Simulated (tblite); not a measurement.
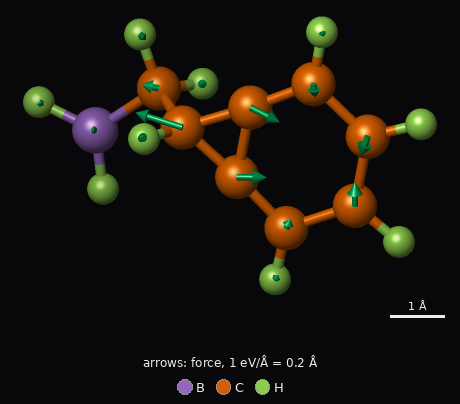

Starting geometry of C$_{8}$H$_{9}$B with the computed forces as green arrows. The picture is a ball-and-stick view, seen at a tilt.

Method: GFN2-xTB geometry optimisation, gas phase in tblite 0.8.0. 

Is this structure relaxed? If not, where do the atoms go?

Answer. It isn't relaxed: the largest force vector, on a C atom, is 4.74 eV/Å. The final displacements have little in common with the starting forces (cosine between the two patterns 0.15). After 128 geometry steps the energy has fallen by 84.5 kJ/mol. An H atom moves most after the best rigid fit: 1.15 Å. By element the largest moves are H 1.15 Å, C 0.17 Å, B 0.14 Å. Near-neighbour distances that change, for instance: C–C 1.400 → 1.492 Å, C–C 1.466 → 1.383 Å, C–C 1.552 → 1.518 Å, C–C 1.440 → 1.409 Å. Bond angles that change, for instance: C–C–C 63.1° → 55.3°, C–C–C 112.9° → 120.5°, C–C–H 120.7° → 113.8°. Among other motions, torsion angles change about B–C by about 70°. Cost: 1.4 s on 1 thread of Arm Neoverse N1, on a shared host.
